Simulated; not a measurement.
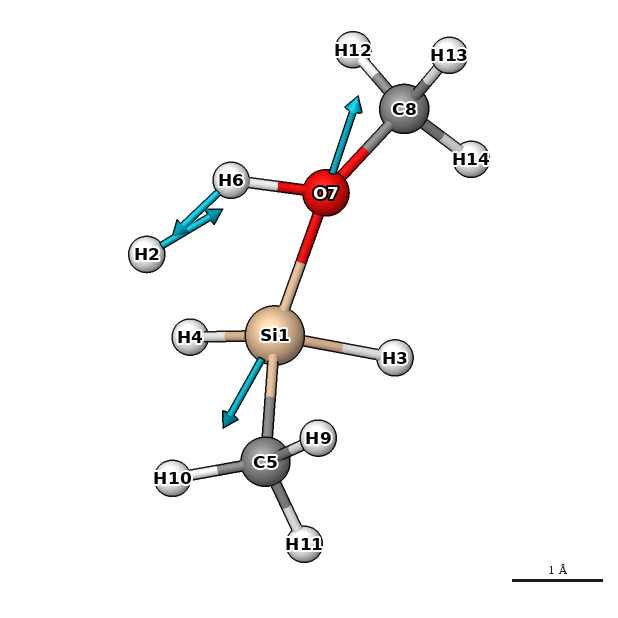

Arrows show the forces on the atoms, 0.9 Å of arrow for 1 eV/Å; forces under a tenth of the largest aren't drawn. Level of theory: PBE0-D4/def2-SVP.

Which bond do the forces act along most?

Answer. Si1–O7, now 1.773 Å: the forces push its atoms apart, so a first step downhill lengthens it.

List the force components in the frame of the picture (x right, y up, z towards the viewer), in eV/Å.

```tsv
atom	Fx	Fy	Fz
Si1	−0.49	−0.87	−0.22
H2	0.77	0.46	−0.12
H3	−0.01	0.00	0.00
H4	0.01	0.00	0.01
C5	0.00	0.01	−0.01
H6	−0.59	−0.56	0.01
O7	0.32	0.97	0.33
C8	−0.03	0.00	0.01
H9	0.00	0.00	−0.01
H10	0.00	0.00	0.00
H11	0.00	0.00	0.00
H12	0.01	−0.01	0.01
H13	−0.01	−0.01	−0.01
H14	0.00	0.00	0.00
```

Cost: the PBE0-D4/def2-SVP run behind this (14 atoms in its input) took 27 s (wall time) on 8 threads of AMD EPYC 9R45. The host was shared, so the time is rough. The program was a development build.
